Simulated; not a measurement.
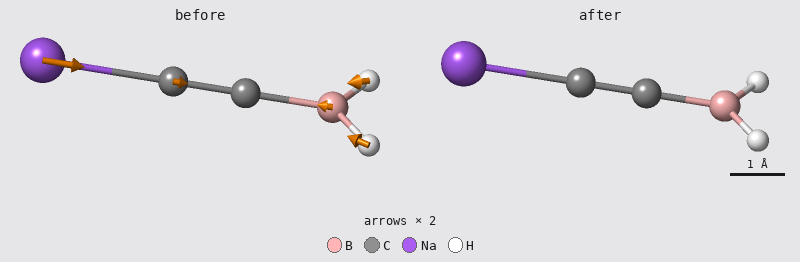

The structure of C₂H₂BNa before (left) and after (right) a relaxation, at one scale. The orange arrows give the displacements, magnified 2 times.

The picture is a ball-and-stick view, seen from a free direction.



Method: RKS PBE-D4/def2-SVP.

The input:
```yaml
crystal:
  periodic: [false, false, false]
  atoms:
    - {symbol: B, position_ang: [0.117832, 1.460489, 0.199730]}
    - {symbol: C, position_ang: [-0.014934, -0.182370, -0.026077]}
    - {symbol: C, position_ang: [-0.125256, -1.549287, -0.213597]}
    - {symbol: Na, position_ang: [-0.323522, -4.013211, -0.547311]}
    - {symbol: H, position_ang: [0.121129, 2.303552, -0.847675]}
    - {symbol: H, position_ang: [0.224751, 1.980827, 1.434930]}
basis:
  gaussian: {orbitals: def2-SVP}
hamiltonian: {xc: pbe, dispersion: d4}
relax: {f_tol: 0.03, max_steps: 250}
```

Run as
```bash
dft run in.yaml --threads 2 --pin off --events-out ev --progress --plain --max-ram 4352MiB
```

Q: Summarise the run.

A: The largest move after the best rigid fit is that of Na4, 0.40 Å. By element the largest moves are Na 0.40 Å, H 0.23 Å, B 0.15 Å, C 0.14 Å. Among the contacts that change: C3–Na4 2.494 → 2.234 Å, B1–C2 1.664 → 1.494 Å, C2–C3 1.384 → 1.259 Å, B1–H5 1.345 → 1.223 Å. Over 4 geometry steps the energy falls by 128.1 kJ/mol. Largest force component: 6.3 eV/Å at the start, 0.0069 eV/Å at the end. The run took 4.9 s on 2 threads of Arm Neoverse V2, on a shared host.
